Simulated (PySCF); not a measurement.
Geometry relaxation, with input and output: CH$_{4}$GeO$_{2}$

CH$_{4}$GeO$_{2}$, computed with PBE0-D3(BJ)/def2-SVPD geometry optimisation, gas phase (PySCF 2.14.0).

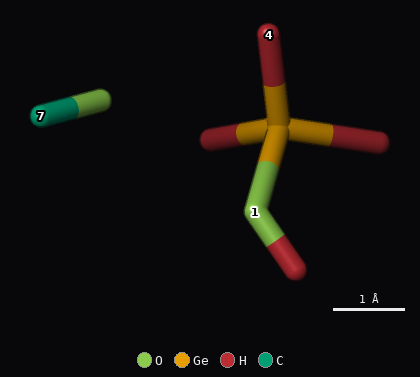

Fig. 1: The structure as given in the input (stick view, seen at a tilt; atoms are numbered from 1 in the order of the input). Sticks mark near contacts. Bond lengths as drawn: C–O 1.11 Å, Ge–H 1.50 to 1.51 Å, Ge–O 1.73 Å and H–O 1.00 Å.

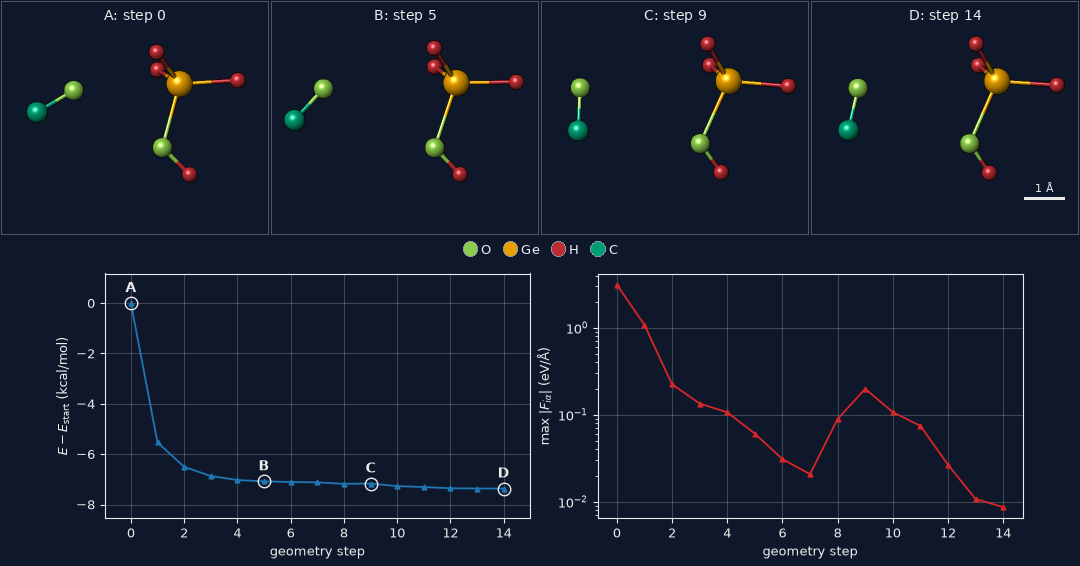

Fig. 2: Frames of the relaxation (ball-and-stick view, seen on its broad side) above the curves, on which the letters mark them (steps are counted from 0).

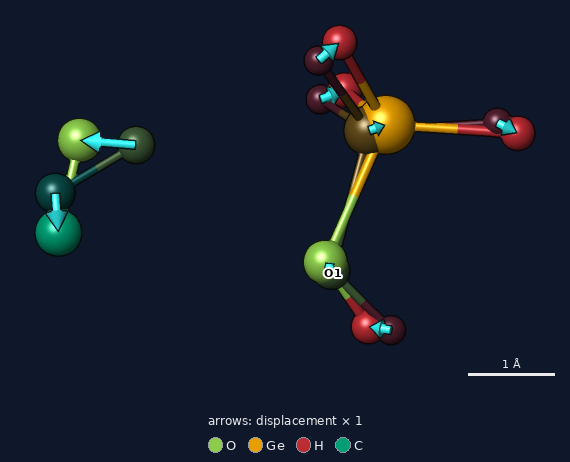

Fig. 3: Start (faint) and end (solid) with the displacements as teal arrows, at true length (ball-and-stick view, seen on its broad side). The two geometries are laid on each other by the best rigid fit. O8 moves most after the best rigid fit: 0.66 Å. By element the largest moves are O 0.66 Å, C 0.47 Å, H 0.33 Å, Ge 0.21 Å. Among the contacts that change: O1–Ge2 1.727 → 1.797 Å, O1–H3 1.000 → 0.960 Å, Ge2–H6 1.502 → 1.540 Å, Ge2–H4 1.496 → 1.531 Å. The energy falls by 7.37 kcal/mol in 14 geometry steps. The largest force component goes from 3.1 to 0.0087 eV/Å. (Atoms are counted from 1 in the order of the input.)

The input that produced these results follows, with the program's output.

Input
```
{"job": {"xc": "PBE0", "basis": "def2-SVPD", "d3": "d3bj", "grid": 2, "kind": "geom", "shake": 0.01}, "charge": 0, "multiplicity": 1, "parts": [{"atoms": "0-5", "charge": 0, "multiplicity": 1}, {"atoms": "6-7", "charge": 0, "multiplicity": 1}]}
O      0.215696     1.200919     0.352592
Ge     0.232121    -0.499888     0.052253
H     -0.496855     1.719048    -0.120252
H      0.573255    -1.121757     1.369894
H      1.252646    -0.799291    -1.017495
H     -1.130224    -0.910093    -0.428169
C      3.397943     0.994443     1.340445
O      2.697258     0.239342     0.914066
```

The first line tells a small driver script what to run in PySCF; the rest is the geometry in Å.

Launched with:
```bash
OMP_NUM_THREADS=1 python <driver script> task.json out
```

Output
```
step   0  E = -2267.07426481  max force = 0.061123
step   1  E = -2267.08308238  max force = 0.021028
step   2  E = -2267.08462679  max force = 0.004366
step   3  E = -2267.08521178  max force = 0.002626
step   4  E = -2267.08546352  max force = 0.002080
step   5  E = -2267.08554824  max force = 0.001184
step   6  E = -2267.08558842  max force = 0.000603
step   7  E = -2267.08561030  max force = 0.000404
step   8  E = -2267.08570494  max force = 0.001745
step   9  E = -2267.08568666  max force = 0.003872
step  10  E = -2267.08585114  max force = 0.002091
step  11  E = -2267.08590906  max force = 0.001452
step  12  E = -2267.08598469  max force = 0.000519
step  13  E = -2267.08600093  max force = 0.000210
step  14  E = -2267.08600419  max force = 0.000169
optimisation converged
```

Trajectory as extended XYZ (Å, eV, eV/Å), 15 frames, from step=0 to step=14
```
8
Properties=species:S:1:pos:R:3:forces:R:3 step=0 energy=-61690.23296
O     0.2157    1.2009    0.3526   -1.4873   3.1431  -0.5955
Ge    0.2321   -0.4999    0.0522   -0.1557  -1.4032  -0.4494
H    -0.4969    1.7190   -0.1202    1.3830  -1.0281   0.9227
H     0.5733   -1.1218    1.3699    0.0799  -0.4450   0.5280
H     1.2527   -0.7993   -1.0175    0.3358  -0.2224  -0.3844
H    -1.1302   -0.9101   -0.4282   -0.7447  -0.2466  -0.2252
C     3.3979    0.9944    1.3404    1.2176   1.2883   0.7322
O     2.6973    0.2393    0.9141   -0.6286  -1.0861  -0.5284
8
Properties=species:S:1:pos:R:3:forces:R:3 step=1 energy=-61690.47289
O     0.1373    1.2470    0.3280    0.6898  -1.0813   0.3552
Ge    0.1322   -0.5520    0.0094   -0.0845   0.5080   0.0331
H    -0.5436    1.7078   -0.1348   -0.7096   0.4475  -0.4692
H     0.4883   -1.2122    1.3488   -0.0694   0.0109  -0.0718
H     1.1856   -0.8673   -1.0700   -0.0851   0.0043   0.0409
H    -1.2772   -0.9526   -0.4758    0.0275   0.0263   0.0263
C     3.4796    1.0451    1.3763   -0.0131  -0.0098  -0.0095
O     2.7903    0.2614    0.9460    0.2445   0.0942   0.0950
8
Properties=species:S:1:pos:R:3:forces:R:3 step=2 energy=-61690.51492
O     0.1160    1.2091    0.3178   -0.1712  -0.0924  -0.1452
Ge    0.0787   -0.5680   -0.0109   -0.0086   0.2245   0.0280
H    -0.5751    1.6933   -0.1482    0.1435  -0.0966   0.1023
H     0.4257   -1.2375    1.3216   -0.0263  -0.0338  -0.0028
H     1.1254   -0.8886   -1.0888   -0.0205  -0.0268  -0.0176
H    -1.3337   -0.9418   -0.4913   -0.0459  -0.0161  -0.0117
C     3.5048    1.0810    1.3930    0.0402   0.0652   0.0280
O     2.8603    0.2604    0.9644    0.0888  -0.0239   0.0190
8
Properties=species:S:1:pos:R:3:forces:R:3 step=3 energy=-61690.53084
O     0.0860    1.1835    0.3049   -0.1246   0.1350  -0.0671
Ge    0.0246   -0.5789   -0.0310    0.0108  -0.0485   0.0039
H    -0.5980    1.6810   -0.1549    0.1075  -0.0490   0.0734
H     0.3647   -1.2637    1.2960   -0.0095  -0.0243   0.0049
H     1.0655   -0.9119   -1.1108   -0.0072  -0.0196  -0.0222
H    -1.3929   -0.9383   -0.5091   -0.0359  -0.0113  -0.0140
C     3.5238    1.1192    1.4078    0.0338   0.0730   0.0286
O     2.9370    0.2537    0.9846    0.0250  -0.0555  -0.0075
8
Properties=species:S:1:pos:R:3:forces:R:3 step=4 energy=-61690.53769
O     0.0593    1.1673    0.2951   -0.0245   0.1055   0.0083
Ge   -0.0223   -0.5910   -0.0480   -0.0089  -0.1070  -0.0181
H    -0.6139    1.6819   -0.1578    0.0328  -0.0155   0.0145
H     0.3123   -1.2916    1.2737   -0.0021   0.0049  -0.0017
H     1.0116   -0.9362   -1.1325   -0.0083   0.0019  -0.0068
H    -1.4453   -0.9384   -0.5254   -0.0053   0.0047  -0.0024
C     3.5322    1.1555    1.4182   -0.0007   0.0317   0.0066
O     3.0112    0.2440    1.0042    0.0170  -0.0264  -0.0004
8
Properties=species:S:1:pos:R:3:forces:R:3 step=5 energy=-61690.53999
O     0.0457    1.1556    0.2922    0.0179   0.0369   0.0337
Ge   -0.0544   -0.6017   -0.0600   -0.0107  -0.0609  -0.0158
H    -0.6180    1.6827   -0.1581   -0.0042   0.0029  -0.0155
H     0.2773   -1.3102    1.2581    0.0018   0.0070  -0.0007
H     0.9735   -0.9513   -1.1491   -0.0049   0.0048  -0.0036
H    -1.4815   -0.9353   -0.5363    0.0022   0.0085   0.0022
C     3.5291    1.1825    1.4223   -0.0190   0.0037  -0.0067
O     3.0674    0.2344    1.0196    0.0169  -0.0030   0.0065
8
Properties=species:S:1:pos:R:3:forces:R:3 step=6 energy=-61690.54109
O     0.0381    1.1428    0.2934    0.0198  -0.0056   0.0310
Ge   -0.0836   -0.6124   -0.0711   -0.0022  -0.0096  -0.0068
H    -0.6150    1.6820   -0.1581   -0.0060   0.0060  -0.0202
H     0.2454   -1.3295    1.2429    0.0047   0.0018  -0.0020
H     0.9369   -0.9642   -1.1664   -0.0019   0.0008  -0.0014
H    -1.5156   -0.9270   -0.5452    0.0041   0.0060   0.0047
C     3.5154    1.2100    1.4224   -0.0235  -0.0053  -0.0105
O     3.1265    0.2229    1.0365    0.0051   0.0060   0.0052
8
Properties=species:S:1:pos:R:3:forces:R:3 step=7 energy=-61690.54168
O     0.0422    1.1367    0.2986    0.0075  -0.0191   0.0194
Ge   -0.0911   -0.6169   -0.0741    0.0048   0.0156  -0.0003
H    -0.6041    1.6812   -0.1569    0.0041   0.0051  -0.0133
H     0.2370   -1.3397    1.2367    0.0057  -0.0017  -0.0017
H     0.9247   -0.9690   -1.1736   -0.0001  -0.0020  -0.0016
H    -1.5260   -0.9200   -0.5464    0.0024   0.0032   0.0047
C     3.4995    1.2227    1.4188   -0.0208   0.0019  -0.0077
O     3.1503    0.2167    1.0439   -0.0036  -0.0030   0.0005
8
Properties=species:S:1:pos:R:3:forces:R:3 step=8 energy=-61690.54426
O     0.0746    1.1173    0.3262   -0.0378  -0.0607  -0.0282
Ge   -0.0995   -0.6289   -0.0784    0.0266   0.0897   0.0226
H    -0.5421    1.6810   -0.1485    0.0392   0.0039   0.0151
H     0.2269   -1.3749    1.2190    0.0061  -0.0120  -0.0007
H     0.8980   -0.9808   -1.1944    0.0028  -0.0099  -0.0034
H    -1.5446   -0.8894   -0.5422   -0.0051  -0.0064   0.0036
C     3.4220    1.2580    1.3957   -0.0150   0.0290   0.0005
O     3.2176    0.1974    1.0678   -0.0168  -0.0337  -0.0095
8
Properties=species:S:1:pos:R:3:forces:R:3 step=9 energy=-61690.54376
O     0.1788    1.0610    0.4063   -0.1239  -0.1470  -0.1461
Ge   -0.1074   -0.6536   -0.0849    0.0603   0.1991   0.0718
H    -0.3375    1.6812   -0.1188    0.0951   0.0038   0.0797
H     0.2120   -1.4675    1.1711    0.0029  -0.0304   0.0014
H     0.8385   -1.0041   -1.2457    0.0046  -0.0195  -0.0063
H    -1.5758   -0.8020   -0.5202   -0.0163  -0.0227   0.0030
C     3.1837    1.2948    1.3096    0.0120   0.1162   0.0229
O     3.3908    0.1971    1.1452   -0.0347  -0.0997  -0.0263
8
Properties=species:S:1:pos:R:3:forces:R:3 step=10 energy=-61690.54824
O     0.1392    1.0883    0.3725   -0.0611  -0.0708  -0.0599
Ge   -0.0925   -0.6409   -0.0781    0.0371   0.1075   0.0357
H    -0.4214    1.6866   -0.1300    0.0565   0.0022   0.0360
H     0.2322   -1.4245    1.1968    0.0038  -0.0148  -0.0005
H     0.8779   -0.9927   -1.2181    0.0021  -0.0139  -0.0057
H    -1.5509   -0.8457   -0.5265   -0.0090  -0.0119   0.0028
C     3.2986    1.2868    1.3520   -0.0085   0.0327   0.0025
O     3.2839    0.1863    1.0999   -0.0209  -0.0310  -0.0109
8
Properties=species:S:1:pos:R:3:forces:R:3 step=11 energy=-61690.54981
O     0.1586    1.0857    0.3818   -0.0476  -0.0481  -0.0425
Ge   -0.0780   -0.6402   -0.0733    0.0290   0.0747   0.0256
H    -0.3909    1.6913   -0.1236    0.0445   0.0012   0.0263
H     0.2477   -1.4286    1.1985    0.0036  -0.0104  -0.0001
H     0.8892   -0.9927   -1.2161    0.0004  -0.0105  -0.0054
H    -1.5379   -0.8427   -0.5188   -0.0067  -0.0079   0.0026
C     3.2836    1.2869    1.3454   -0.0077   0.0237   0.0008
O     3.2642    0.1857    1.0959   -0.0155  -0.0228  -0.0073
8
Properties=species:S:1:pos:R:3:forces:R:3 step=12 energy=-61690.55187
O     0.2497    1.0667    0.4296   -0.0147   0.0165   0.0113
Ge   -0.0215   -0.6415   -0.0552   -0.0015  -0.0267  -0.0073
H    -0.2367    1.7082   -0.0939    0.0018   0.0021  -0.0092
H     0.3073   -1.4571    1.1987    0.0015   0.0037  -0.0013
H     0.9246   -0.9958   -1.2161   -0.0047   0.0025  -0.0021
H    -1.4901   -0.8181   -0.4846   -0.0001   0.0034   0.0021
C     3.1913    1.2925    1.3062    0.0090   0.0024   0.0003
O     3.2083    0.1835    1.0917    0.0087  -0.0039   0.0062
8
Properties=species:S:1:pos:R:3:forces:R:3 step=13 energy=-61690.55231
O     0.2207    1.0703    0.4165   -0.0108  -0.0042   0.0052
Ge   -0.0416   -0.6423   -0.0617    0.0025   0.0022  -0.0008
H    -0.2788    1.7044   -0.1040    0.0093   0.0013  -0.0045
H     0.2869   -1.4518    1.1961    0.0028   0.0019  -0.0007
H     0.9090   -0.9960   -1.2189   -0.0028  -0.0001  -0.0025
H    -1.5083   -0.8247   -0.4947   -0.0015  -0.0011   0.0021
C     3.2162    1.2925    1.3159    0.0034  -0.0015  -0.0021
O     3.2319    0.1844    1.0971   -0.0030   0.0015   0.0034
8
Properties=species:S:1:pos:R:3:forces:R:3 step=14 energy=-61690.55240
O     0.2244    1.0682    0.4198   -0.0085  -0.0013   0.0087
Ge   -0.0405   -0.6429   -0.0615    0.0003  -0.0014  -0.0025
H    -0.2679    1.7054   -0.1037    0.0068   0.0014  -0.0072
H     0.2892   -1.4543    1.1947    0.0026   0.0018  -0.0005
H     0.9080   -0.9960   -1.2206   -0.0027   0.0004  -0.0027
H    -1.5080   -0.8235   -0.4926   -0.0007  -0.0008   0.0022
C     3.2109    1.2935    1.3127    0.0047  -0.0028  -0.0019
O     3.2315    0.1843    1.0994   -0.0025   0.0026   0.0038
```

Summary

```csv
quantity,value
outcome,converged
total energy,−2267.086004 hartree
dipole moment,1.73 D
point group,C1
hardware,"1 CPU thread, shared host"
wall time,83 s
peak memory,0.6 GiB
```

Hardware: one thread of Intel Xeon 6975P-C. The machine was shared with other jobs.
